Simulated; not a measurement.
# Scatterers in a linear Te chain, part 2 of 6

Which defect blocks the current most, and in which spin?

DFT PBE, plane waves, PAW; relaxation of a chain's period (the session's first sound run).

So far. Step 2 (Relaxing the period): The cell's length comes to 2.753 Å with no moment.

### Step 3. The perfect wire

This step: DFT PBE, plane waves, PAW; channels and complex bands of a perfect chain.

At the relaxed period the Bloch states of the perfect chain are found at each energy: those that move forward count the open channels, and those that decay describe how a disturbance dies away inside the wire itself. An energy step of 0.035 eV is under the 0.039 eV that the program asks for its thermal average at 300 K.

File input.yaml:

```yaml
crystal:
  lattice:
    - [7.5, 0.0, 0.0]
    - [0.0, 7.5, 0.0]
    - [0.0, 0.0, 2.7525237818]
  atoms:
    - { symbol: Te, position: [0.5, 0.5, 0.0] }
kpoints:
  mp_grid: { grid: [1, 1, 30] }
scf:
  occupations: { method: fermi_dirac, width: 0.05 }
hamiltonian:
  xc: pbe
output:
  transmission:
    e_range: [-2, 2]
    de: 0.035
    kmesh: [1, 1]
    reduced_basis: true
    leads: [[0, 0]]
```

Launch:

```sh
dft run input.yaml --threads 4 --pin off --max-ram 8192MiB --backend cpu --events-out ev --progress --plain --runs-dir out
```

Numbers of over 12 decimals in the logs are rounded to 6 here.

Log:

```text
[...]
Crystal: 1 atoms, lattice volume = 154.829 Å³
Basis set: ecut = 420 eV, 3089 PW (Γ)
Bands: 12, of which v1, the nominal top of the filled ones, is band 8 counted from 1 (7 counted from 0)
Symmetry: 16 space group operations
[...]
k-points: 16 of 30
[...]
SCF iter   1: F=—  HF=-6979.311880 eV  |F-HF|=—  |Δ(HF+E_count)|=         —  Δρ=1.61e-3  dr2=1.79e-2  ethr=1.77e-3  ⟨swp⟩=6.6  Hψ=1391  notcnv=0
[...]
SCF iter   6: F=-6979.310277 eV  HF=-6979.310277 eV  |F-HF|=1.72e-8  |Δ(HF+E_count)|=   2.04e-8  Δρ=4.12e-6  dr2=4.50e-8  ethr=6.25e-10  ⟨swp⟩=3.9  Hψ=968  notcnv=0
SCF 1 converged in 6 iterations: F = -6979.310277 eV  dr2 = 4.50e-8
[...]
transmission: 4 of 24 steps passed
transmission: 8 of 24 steps passed
[...]
transmission: 24 of 24 steps passed
SCF converged after 6 iterations
Free energy (F): -6979.310277 eV
[...]
Internal energy: -6979.301903 eV  (E = F + TS)
E sigma→0 (E₀):  -6979.306090 eV
Entropy (-TS):   -0.008374 eV (-8.374 meV/atom)
Fermi energy:    -2.233113 eV
[...]
--- Band table (eV; the first three rows and the last of 16) ---
  k-point 0: bands = [... 4 lower, -38.7738, -14.3834, -4.6044, -4.6044, 1.3441, 2.8187, 3.9365, 4.6527]
  k-point 1: bands = [... 4 lower, -38.7737, -14.3614, -4.5824, -4.5824, 1.3651, 2.8403, 3.9575, 4.5563]
  k-point 2: bands = [... 4 lower, -38.7735, -14.2954, -4.5167, -4.5167, 1.4276, 2.9050, 3.8120, 4.0207]
  k-point 15: bands = [... 4 lower, -38.7656, -10.3921, -7.4166, -1.4494, -1.4494, 3.9112, 3.9112, 6.1911]
--- Transmission ---
  basis      : 497 plane waves across, 4 finite elements along
  points     : 1, standing for a mesh of 1 x 1
  filling    : by the input's occupations and mesh, since the crystals that have channels conduct as metals do. If one of these is a semiconductor, that mesh has misplaced its level
  energies   : 115 from -2.000000 to 1.990000 eV about the Fermi level, 0.035000 eV apart; the leads are filled to 0.000000 eV, and channels, transmission and decay are at -0.005000 eV
  crystal 0  : Te1, at the sites [0, 0], period 2.7525 Å: whole cells are its period
    offset         : up to 0.0000 Å between an atom of the period and one for which it stands
    filled         : 61.4 meV under the level at which it is neutral
    channels       : 3.000000e0 a spin
    conductance    : 4.1323e14 S/m² at 300 K; may be off by some 0.0 % by where its bands' edges are placed, 0.0 % from the distance to neutral
```

Run time: 6.2 s. Hardware: 4 threads of Arm Neoverse V2, shared host; peak memory 0.44 GiB; 21 s of CPU time.

Reading the cycles: dr2 is the Hartree energy of the density residual (eV), the measure of convergence; HF is the Harris–Foulkes estimate of the energy, which meets the free energy F at convergence.

This step gave:

```
energy at zero smearing                                  : -6979.3061 eV
channels at the energy nearest the Fermi level, one spin : 3
conductance of the lead as this run defines it           : 3.000 G₀
band gap                                                 : 0 eV
```

The open channels of the lead, one spin by energy, zero at the Fermi level:

```
energy (eV)  open channels of the lead, one spin
    -2.0000                                    3
    -1.7550                                    3
    -1.5100                                    3
    -1.2650                                    3
    -0.9850                                    3
    -0.7400                                    3
    -0.4950                                    3
    -0.2500                                    3
    -0.0050                                    3
     0.2400                                    3
     0.4850                                    3
     0.7650                                    3
     1.0100                                    1
     1.2550                                    1
     1.5000                                    1
     1.7450                                    1
```

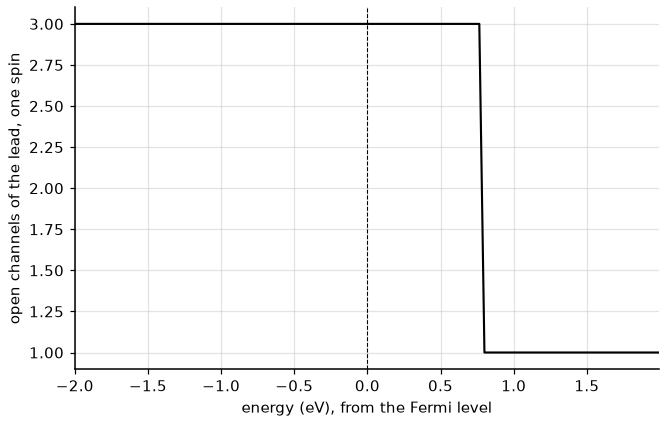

Open channels of the lead, one spin, plotted against energy.

The slowest values at each energy, most degenerate partners merged, listed up to 1.5 1/Å. The Im kz of the slowest decaying states by energy, zero at the Fermi level:

```
energy (eV)  decay 1 (Å⁻¹)  decay 2 (Å⁻¹)  decay 3 (Å⁻¹)  decay 4 (Å⁻¹)
     -2.000           1.22           1.37           1.50           1.50
     -1.510           1.17           1.33           1.45           1.46
     -0.985           1.11           1.27           1.40           1.41
     -0.495           1.05           1.22           1.35           1.37
     -0.005          0.981           1.16           1.30           1.33
      0.485          0.912           1.11           1.25           1.28
      1.010          0.134          0.831           1.04           1.19
      1.500          0.220          0.747          0.976           1.13
```

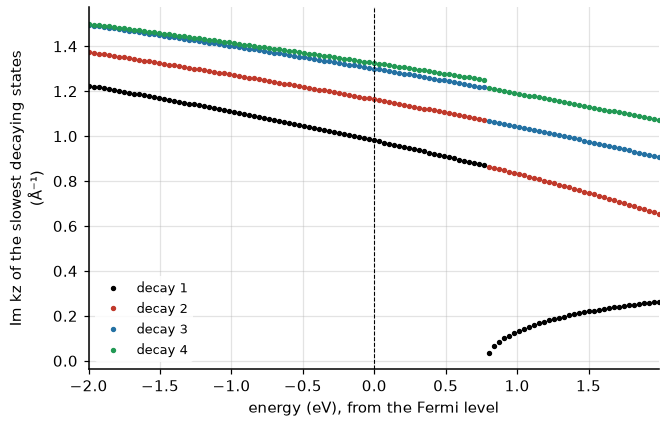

Im kz of the slowest decaying states, plotted against energy.

By hand: the program gives 4.1323 × 10^14 S/m² over the cell's cross-section of 56.25 Å² = 5.625 × 10^-19 m², so one cell conducts 2.324 × 10^-4 S. Divided by G0 = 2e²/h = 7.748 × 10^-5 S this is 3.00 G0, a resistance of 4.30 kΩ.

At the computed energy nearest the Fermi level there are 3 channels a spin, and the thermal average gives 3.00 G₀.

### Step 4. Relaxation of the scattering region, 13 atoms, spin none, defect F placed at the side, bridge site

This step: DFT PBE, plane waves, PAW; relaxation of a junction in a chain, ends held.

System of this step: linear Te chain, F placed at the side, bridge site. The cell holds 13 atoms: 12 Te and 1 F. Cell: a = 7.500 Å, b = 7.500 Å, c = 33.030 Å, α = 90.0°, β = 90.0°, γ = 90.0°. Regions: held atoms, 7 atoms (7 Te); free atoms, 6 atoms (5 Te and 1 F). Vacuum lies along a and b. The structure's axis is c.

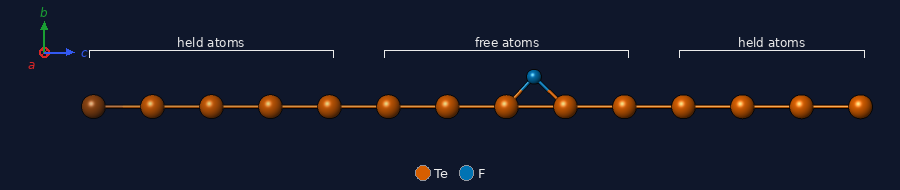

The cell of this step (tellurium orange, fluorine blue). Some periodic images of atoms are drawn too.

6 atoms at the defect are free to relax, while 7 stay where the perfect chain has them, so that the ends still repeat as a lead.

File input.yaml:

```yaml
crystal:
  lattice:
    - [7.5, 0.0, 0.0]
    - [0.0, 7.5, 0.0]
    - [0.0, 0.0, 33.0302853821]
  atoms:
    - { symbol: Te, position: [0.5, 0.5, 0.0] }
    - { symbol: Te, position: [0.5, 0.5, 0.083333333] }
    - { symbol: Te, position: [0.5, 0.5, 0.166666667] }
    - { symbol: Te, position: [0.5, 0.5, 0.25] }
    - { symbol: Te, position: [0.5, 0.5, 0.333333333] }
    - { symbol: Te, position: [0.5, 0.5, 0.416666667] }
    - { symbol: Te, position: [0.5, 0.5, 0.5] }
    - { symbol: Te, position: [0.5, 0.5, 0.583333333] }
    - { symbol: Te, position: [0.5, 0.5, 0.666666667] }
    - { symbol: Te, position: [0.5, 0.5, 0.75] }
    - { symbol: Te, position: [0.5, 0.5, 0.833333333] }
    - { symbol: Te, position: [0.5, 0.5, 0.916666667] }
    - { symbol: F, position: [0.5, 0.685264097, 0.53885525] }
kpoints:
  mp_grid: { grid: [1, 1, 2] }
scf:
  occupations: { method: fermi_dirac, width: 0.05 }
hamiltonian:
  xc: pbe
relax:
  constraints: [{ sites: [0, 1, 2, 3, 9, 10, 11] }]
  f_tol: 0.03
  max_steps: 40
```

Log:

```text
Engine: dft, aarch64-unknown-linux-gnu
Pseudopotentials: kind: paw
Pseudopotential: Te, paw, valence charge 16, recommended cutoff 420 eV (normal), Te.paw
Pseudopotential: F, paw, valence charge 7, recommended cutoff 420 eV (normal), F.paw
Functional definition: PBE
  parameter kappa = 0.804
  parameter beta = 0.066725
  exchange = pbe_x(kappa = kappa, mu = beta*pi^2/3)
  correlation = pbe_c(beta = beta)
Crystal: 13 atoms, lattice volume = 1857.954 Å³
Basis set: ecut = 420 eV, 36359 PW (Γ), exchange–correlation on 108×108×450 points (8 copies of the dense FFT grid, shifted against one another)
Bands: 120, of which v1, the nominal top of the filled ones, is band 100 counted from 1 (99 counted from 0)
Symmetry: 2 space group operations
Space group: Pm (ITA 6), of the structure as read, at distance tolerance 1.2e-4 Å
k-points: 2
Non-local potential: Te, projectors of the file, l = 0: 2, l = 1: 2, l = 2: 2, l = 3: 2
Non-local potential: F, projectors of the file, l = 0: 2, l = 1: 2, l = 2: 1
PAW form: soft (Blöchl's): semilocal exchange-correlation on the pseudo side does not see the compensation charge
PAW one-centre angular grid: Te, 590 points (default); XC on 64 Gauss nodes
PAW one-centre angular grid: F, 110 points (default); XC on 64 Gauss nodes
Initial density: superposition of atomic densities (neutral atoms: chi_scale 0, normalization atom), corrected by the library's trained network
Initial wavefunctions: pseudopotential atomic-orbital guess
Functional: x = pbe(κ = 0.804, μ = 0.219515), c = pbe(β = 0.066725)
SCF iter   1: F=—  HF=-84557.627394 eV  |F-HF|=—  |Δ(HF+E_count)|=         —  Δρ=3.04e-3  dr2=2.33e0  ethr=1.77e-3  ⟨swp⟩=6.5  Hψ=888  notcnv=0  defer=1
preconditioner: auto → LDOS  [metal: Δε(μ)=0.110 eV  Ē_g=8.034 eV  σ=0.050 eV  W_gap=0.49  n_scr=190 (ndim 8)  ℏωp=7.6 eV  f_vac=0.667  D(μ)=11.69/eV (n_scr^D=38)  β→1.0]
SCF iter   2: F=—  HF=-84557.552053 eV  |F-HF|=—  |Δ(HF+E_count)|=   7.53e-2  Δρ=1.32e-3  dr2=4.20e-2  ethr=1.17e-3  ⟨swp⟩=3.0  Hψ=311  notcnv=0  defer=14
SCF iter   3: F=—  HF=-84557.550264 eV  |F-HF|=—  |Δ(HF+E_count)|=   1.79e-3  Δρ=5.84e-4  dr2=9.24e-3  ethr=2.11e-5  ⟨swp⟩=2.0  Hψ=452  notcnv=0  defer=14
SCF iter   4: F=—  HF=-84557.547473 eV  |F-HF|=—  |Δ(HF+E_count)|=   2.79e-3  Δρ=1.31e-4  dr2=7.90e-4  ethr=4.64e-6  ⟨swp⟩=2.0  Hψ=439  notcnv=0  defer=14
SCF iter   5: F=—  HF=-84557.547394 eV  |F-HF|=—  |Δ(HF+E_count)|=   7.96e-5  Δρ=4.59e-5  dr2=4.43e-5  ethr=3.97e-7  ⟨swp⟩=2.0  Hψ=426  notcnv=0  defer=14
SCF iter   6: F=-84557.547405 eV  HF=-84557.547407 eV  |F-HF|=2.49e-6  |Δ(HF+E_count)|=   1.35e-5  Δρ=1.45e-5  dr2=6.55e-6  ethr=1.13e-8  ⟨swp⟩=5.0  Hψ=764  notcnv=0
SCF 1 converged in 6 iterations: F = -84557.547405 eV  dr2 = 6.55e-6
[...]
relax step  25: F+E_penalty+E_count = -84560.65668604 eV  Δ(F+E_penalty+E_count) = -2.427e-2 eV  max|allowed force component| = 1.277e-1 eV/Å  Δτ_max = 0.1948 Å  (7 SCF iters, dr2 threshold 6.47e-6 eV, accepted)
relax step  30: F+E_penalty+E_count = -84560.70128129 eV  Δ(F+E_penalty+E_count) = -1.574e-3 eV  max|allowed force component| = 6.744e-2 eV/Å  Δτ_max = 0.1314 Å  (7 SCF iters, dr2 threshold 4.95e-6 eV, accepted)
relax step  35: F+E_penalty+E_count = -84560.71088551 eV  Δ(F+E_penalty+E_count) = -2.724e-3 eV  max|allowed force component| = 2.411e-1 eV/Å  Δτ_max = 0.1179 Å  (5 SCF iters, dr2 threshold 5.93e-5 eV, accepted)
relax step  40: F+E_penalty+E_count = -84560.74511552 eV  Δ(F+E_penalty+E_count) = -6.791e-3 eV  max|allowed force component| = 4.967e-2 eV/Å  Δτ_max = 0.1951 Å  (7 SCF iters, dr2 threshold 6.26e-6 eV, accepted)
relax step  41: F+E_penalty+E_count = -84560.75235335 eV  Δ(F+E_penalty+E_count) = -7.238e-3 eV  max|allowed force component| = 6.626e-2 eV/Å  Δτ_max = 0.1951 Å  (10 SCF iters, accepted)
Step failed. What follows is not a result of the run: it is the report of the last solve that finished, which converged after 10 SCF iterations.
Free energy (F): -84560.752353 eV
Harris-Foulkes:  -84560.752353 eV  (|F-HF|=1.19e-8)
Internal energy: -84560.639992 eV  (E = F + TS)
E sigma→0 (E₀):  -84560.696172 eV
Entropy (-TS):   -0.112362 eV (-8.643 meV/atom)
Fermi energy:    -2.025088 eV
--- Per-component energies (eV) ---
  E_band       = -5261.317458
  E_kinetic    = 2357.863031
  E_local      = -41420.869953  (includes V_loc(G=0)·N_el)
  E_nonlocal   = -3649.628955
  E_hartree    = 21703.274647
  E_xc         = -1556.449531
  E_vxc        = -1330.462214  (∫ρ·V_xc dr)
  E_paw        = -56147.804677  (= ΣΔE_a)
  E_vpaw       = -4624.771979  (= ΣTr[D̂ρ^β])
  E_aug_tail   = -0.000212  (compensation charges beyond the density's cutoff)
  E_ewald      = -5847.024341
  E_smearing   = -0.112362  (= −TS)
  E_closure    = -0.000000  (closes the sum)
  Σ components = -84560.752353   (vs F -84560.752353, Δ=0.00e0)
--- Forces (eV/Å), atoms counted from 1 ---
  atom   1  Te     0.00000000    -0.20336747    -0.70482129
  atom   2  Te     0.00000000     0.24729683     0.57080228
  atom   3  Te     0.00000000    -0.29091315    -0.77797912
  atom   4  Te     0.00000000     0.11934114     0.52380280
  atom   5  Te     0.00000000    -0.00292344    -0.01432803
  atom   6  Te     0.00000000     0.01481290     0.00452599
  atom   7  Te     0.00000000     0.05784330     0.00804115
  atom   8  Te     0.00000000    -0.03212224     0.01510024
  atom   9  Te     0.00000000     0.06626385    -0.05226976
  atom  10  Te     0.00000000    -0.17557262     0.02545781
  atom  11  Te     0.00000000     0.30142894    -0.64777520
  atom  12  Te     0.00000000    -0.08834592     1.04872368
  atom  13  F      0.00000000    -0.01376390     0.00071084
  max |Σ_I F_I| component: 2.18e-5 eV/Å
End of that report.
Error: geometry relaxation did not converge after 40 steps: max|allowed force component| = 6.63e-2 eV/Å (threshold 3.0e-2). Raise `relax.max_steps` over both its present limit and 40, loosen `relax.f_tol`, or start from a geometry closer to equilibrium. Where this run's directory can be resumed (`checkpoint.write`), a resume goes on for up to `relax.max_steps` more
```

It took 3.6 min on 4 threads; peak memory 2.4 GiB.

The run stopped without converging, so none of its numbers is a property of the system.

The program's message: “Error: geometry relaxation did not converge after 40 steps: max|allowed force component| = 6.63e-2 eV/Å (threshold 3.0e-2). Raise `relax.max_steps` over both its present limit and 40, loosen `relax.f_ …”

[end of part 2 of 6]

[Logs are printed without paths, hosts, clocks, repeated set-up lines and the standing remarks that a program may print on its own settings, such as how far it seeks lower states.]

[Hosts, paths, dates, database ids (printed as entryN), source tags and the programs' standing remarks are cut or masked in the printed files.]
